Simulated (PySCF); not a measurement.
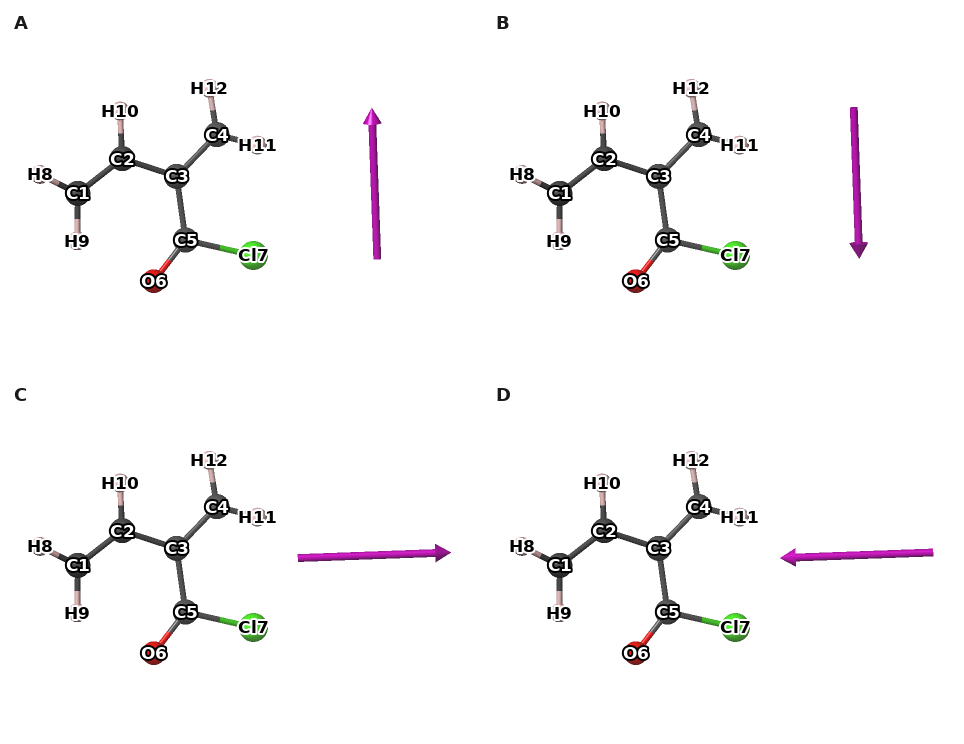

The same molecule four times, each with an arrow. The geometry was computed by an optimisation with GFN2-xTB. No frequency run is at hand to confirm it as a minimum. Properties computed with B3LYP/pcJ-1, gas phase (PySCF 2.14.0).

### Which arrow points along the dipole moment, from the negative to the positive end?

A. The dipole moment is 3.19 D; it points from the side of O6 to the side of H12 (the outermost atoms at the two ends).

The B3LYP/pcJ-1 indirect spin-spin coupling run behind this (12 atoms in its input) took 30 s of wall time on one thread (processor not recorded).
